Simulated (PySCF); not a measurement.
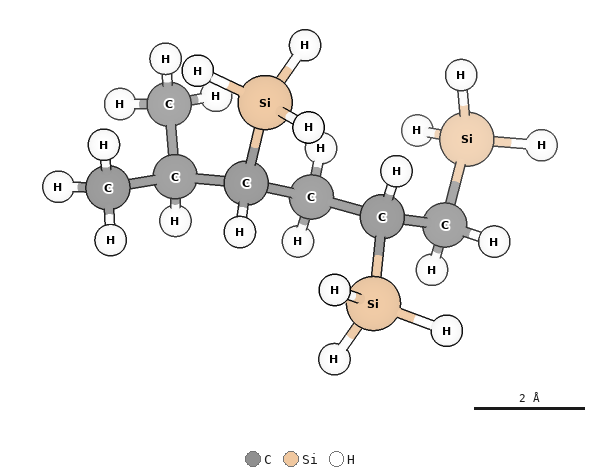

**Figure 1.** The structure (ball-and-stick view, seen at a tilt).

NMR shielding calculation, with input and output: C7H22Si3

System: C7H22Si3, SMILES CC(C)[C@H]([SiH3])C[C@@H]([SiH3])C[SiH3].
Method: GIAO PBE0/6-31G* NMR shielding, non-relativistic, gas phase (PySCF 2.14.0).

The geometry comes from this level: GFN2-xTB. Figures and captions count atoms from 1; the log counts them from 0 in places.

The input:
```
{"job": {"xc": "PBE0", "basis": "6-31G*", "kind": "nmr", "pop": false}, "charge": 0, "multiplicity": 1}
C     -2.656745     0.951953    -0.721021
C     -2.099404    -0.462159    -0.584526
C     -3.164421    -1.388767    -0.001906
C     -0.800758    -0.517382     0.240134
Si    -0.900107     0.339417     1.944990
C      0.375309     0.028516    -0.575201
C      1.745590    -0.192056     0.061989
Si     2.141550    -2.042646     0.327124
C      2.837557     0.461960    -0.794293
Si     2.677607     2.349363    -0.998772
H     -3.528663     0.950217    -1.372958
H     -2.957496     1.339757     0.249793
H     -1.917390     1.624447    -1.148418
H     -1.863381    -0.828205    -1.593919
H     -3.457763    -1.064143     0.993018
H     -2.791431    -2.408853     0.066077
H     -4.050379    -1.391566    -0.634154
H     -0.598903    -1.581492     0.415728
H     -2.232158     0.226580     2.545808
H     -0.572084     1.761691     1.810870
H      0.041041    -0.297549     2.871078
H      0.232205     1.102318    -0.731899
H      0.376212    -0.439896    -1.566687
H      1.749372     0.308424     1.037611
H      1.439873    -2.588234     1.490788
H      3.582250    -2.193336     0.548060
H      1.762492    -2.790865    -0.874838
H      2.851925    -0.011617    -1.779442
H      3.811101     0.251140    -0.344629
H      1.727240     2.700786    -2.058285
H      3.987302     2.893309    -1.365938
H      2.237238     2.940492     0.267384
```

The first line tells a small driver script what to run in PySCF; the rest is the geometry in Å.

Run on 1 CPU thread, shared host.

Command:
```bash
OMP_NUM_THREADS=1 python <driver script> task.json out
```

What the program printed:
```
coarse grid: 26120 points
cycle   1  E = -1147.6985168411  dE =  4.809e-01  |g| = 5.056e-01  |ddm| = 4.597e+00
cycle   2  E = -1147.6752153116  dE =  2.330e-02  |g| = 5.824e-01  |ddm| = 1.151e+00
cycle   3  E = -1147.7690749544  dE = -9.386e-02  |g| = 5.008e-02  |ddm| = 6.789e-01
cycle   4  E = -1147.7695944803  dE = -5.195e-04  |g| = 2.890e-02  |ddm| = 8.926e-02
cycle   5  E = -1147.7698124686  dE = -2.180e-04  |g| = 3.739e-03  |ddm| = 3.110e-02
cycle   6  E = -1147.7698157956  dE = -3.327e-06  |g| = 1.310e-03  |ddm| = 5.260e-03
final grid: 232424 points
cycle   7  E = -1147.6622577690  dE = -6.422e-05  |g| = 1.062e-02  |ddm| = 4.218e-02
cycle   8  E = -1147.6622438075  dE =  1.396e-05  |g| = 1.283e-02  |ddm| = 2.432e-02
cycle   9  E = -1147.6622888066  dE = -4.500e-05  |g| = 7.345e-04  |ddm| = 1.392e-02
cycle  10  E = -1147.6622889464  dE = -1.398e-07  |g| = 2.499e-04  |ddm| = 1.147e-03
cycle  11  E = -1147.6622889621  dE = -1.567e-08  |g| = 5.068e-05  |ddm| = 2.718e-04
cycle  12  E = -1147.6622889627  dE = -5.996e-10  |g| = 2.124e-05  |ddm| = 7.651e-05
```

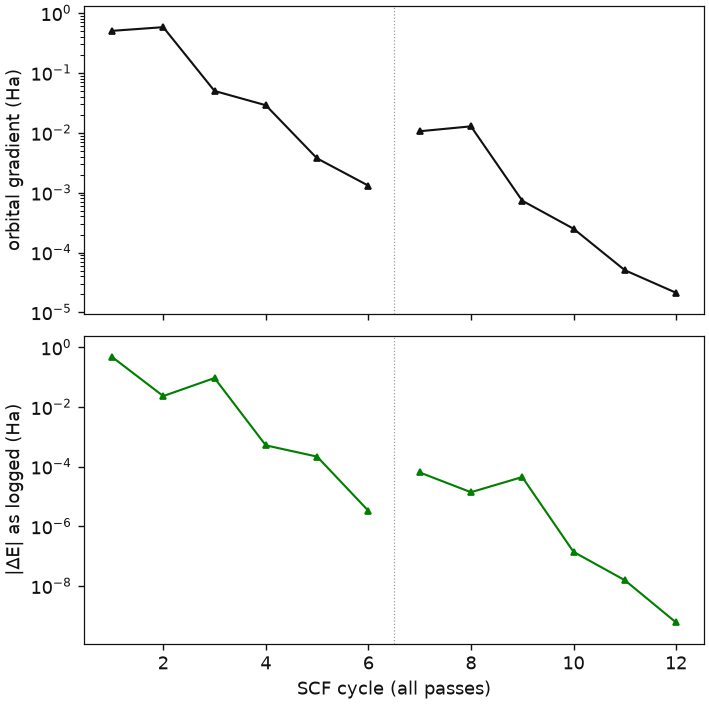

**Figure 2.** Convergence of the self-consistent field: orbital gradient and size of the energy change against the SCF cycle. The dotted line marks the change from a coarse to the final integration grid. The first 6 cycles use a coarse grid, the final grid takes over at cycle 7, and the field converges after 12 cycles in all.

```
converged SCF energy = -1147.6622889627

GIAO shielding tensors (ppm)
atom      isotropic    diamagn.    paramagn.     s11        s22        s33       span
  0 C      176.584     250.952     -74.367    166.063    170.933    192.757     26.693
  1 C      161.707     240.363     -78.656    146.716    163.178    175.227     28.511
  2 C      171.860     248.679     -76.819    151.276    169.463    194.841     43.566
  3 C      164.475     246.272     -81.797    149.266    158.414    185.744     36.479
  4 Si     456.643     885.541    -428.898    424.863    452.315    492.749     67.887
  5 C      153.995     249.778     -95.784    133.474    157.280    171.230     37.757
  6 C      174.450     247.305     -72.855    167.103    171.622    184.624     17.520
  7 Si     444.206     884.298    -440.093    400.532    433.735    498.349     97.817
  8 C      181.547     244.828     -63.281    165.584    177.326    201.730     36.146
  9 Si     454.584     881.903    -427.319    418.734    450.491    494.527     75.793
 10 H       31.380      31.724      -0.344     26.875     28.800     38.466     11.591
 11 H       31.674      32.349      -0.674     27.704     31.215     36.104      8.400
 12 H       31.066      32.883      -1.817     25.422     31.628     36.149     10.727
 13 H       30.425      32.994      -2.569     26.682     29.902     34.691      8.008
 14 H       31.155      31.443      -0.289     26.867     31.025     35.572      8.705
 15 H       31.438      31.019       0.419     26.745     30.047     37.524     10.779
 16 H       31.337      30.585       0.753     26.757     28.794     38.462     11.705
 17 H       31.100      35.623      -4.523     25.267     32.166     35.865     10.599
 18 H       28.232      32.411      -4.180     24.039     27.407     33.249      9.210
 19 H       28.532      33.470      -4.938     25.405     27.157     33.033      7.628
 20 H       28.395      32.936      -4.540     24.442     27.536     33.209      8.767
 21 H       30.056      37.502      -7.446     23.891     31.842     34.435     10.545
 22 H       30.822      36.179      -5.357     26.595     32.277     33.595      7.000
 23 H       31.047      34.762      -3.715     26.590     31.569     34.983      8.394
 24 H       28.011      32.169      -4.158     23.623     27.658     32.753      9.130
 25 H       28.485      30.998      -2.512     24.705     26.715     34.035      9.330
 26 H       28.524      32.043      -3.518     25.266     27.082     33.225      7.959
 27 H       31.557      30.570       0.986     27.239     30.741     36.690      9.451
 28 H       31.298      29.926       1.372     24.498     30.956     38.440     13.942
 29 H       28.109      30.941      -2.832     24.284     27.344     32.699      8.416
 30 H       28.335      28.782      -0.447     24.675     25.879     34.451      9.777
 31 H       28.377      31.047      -2.670     24.712     27.864     32.555      7.842
```

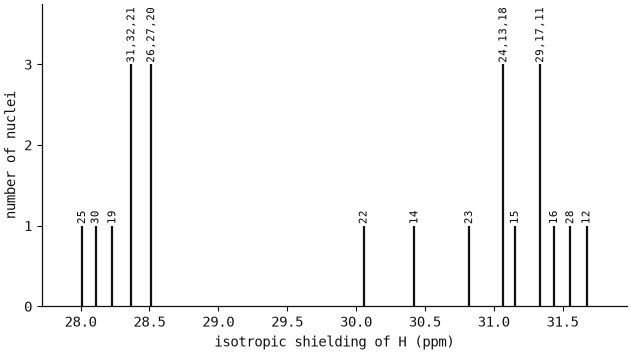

**Figure 3.** Isotropic shieldings of the hydrogen nuclei in this fixed geometry, labelled by atom number; shielding grows to the right, so chemical shift grows to the left. The least shielded is H25 (28.0 ppm), the most shielded H12 (31.7 ppm).

Results in brief:

| quantity | value |
| --- | --- |
| outcome | converged |
| total energy | −1147.662289 hartree |
| HOMO | −7.66 eV |
| LUMO | 0.97 eV |
| dipole moment | 0.86 D |
| isotropic shielding, C | 154.0 to 181.5 ppm |
| isotropic shielding, Si | 444.2 to 456.6 ppm |
| isotropic shielding, H | 28.0 to 31.7 ppm |
| wall time | 59 s |
| peak memory | 1.1 GiB |

Hardware used: one thread of Intel Xeon Platinum 8488C. The machine was shared with other jobs.
